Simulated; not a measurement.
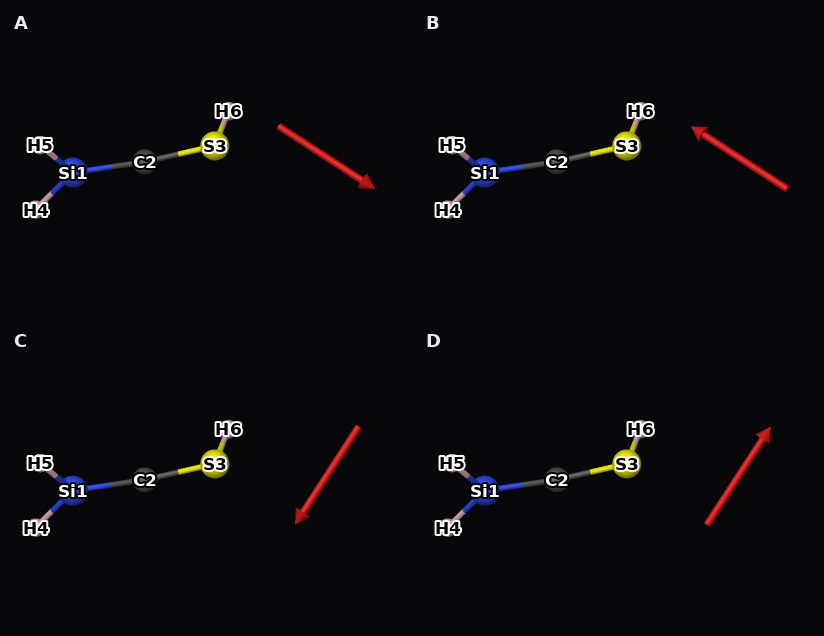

The same molecule four times, each with an arrow. State: neutral, doublet. Computed geometry: PBE0-D4/def2-TZVP optimisation. No frequency run is at hand to confirm it as a minimum. Method: UKS PBE0-D4/def2-TZVP.

Question: Which arrow points along the dipole moment, from the negative to the positive end?

Answer: B. The dipole moment is 0.81 D; it points from the side of S3 to the side of H5 (the outermost atoms at the two ends).

Run time: the PBE0-D4/def2-TZVP run behind this (6 atoms in its input) took 39 s of wall time on 2 threads of Arm Neoverse V1. The host was shared, and the program was a development build.
